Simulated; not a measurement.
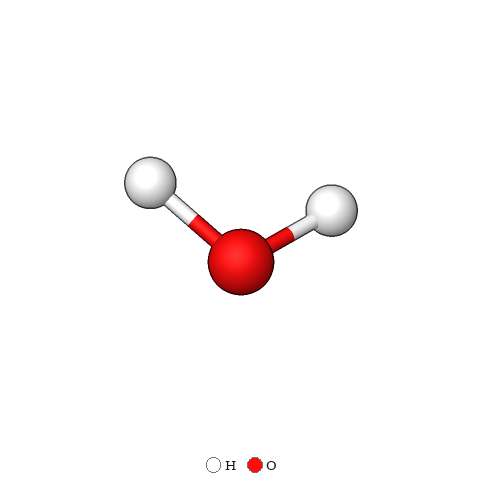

The picture comes from a calculation with the program.

Ball-and-stick drawing of a structure.

> Which formula does it have?

H2O, 3 atoms: 2 hydrogen and 1 oxygen.

> Count the bonded pairs by element.

2 O–H. Sticks follow a distance rule.

> Give the symmetry (Schoenflies symbol).

C2v.

The PBE0-D4/def2-TZVP relaxation behind this (3 atoms in its input) took 0.95 s on 2 threads of Arm Neoverse V1. The host was shared, so the time is rough. The program was a development build.
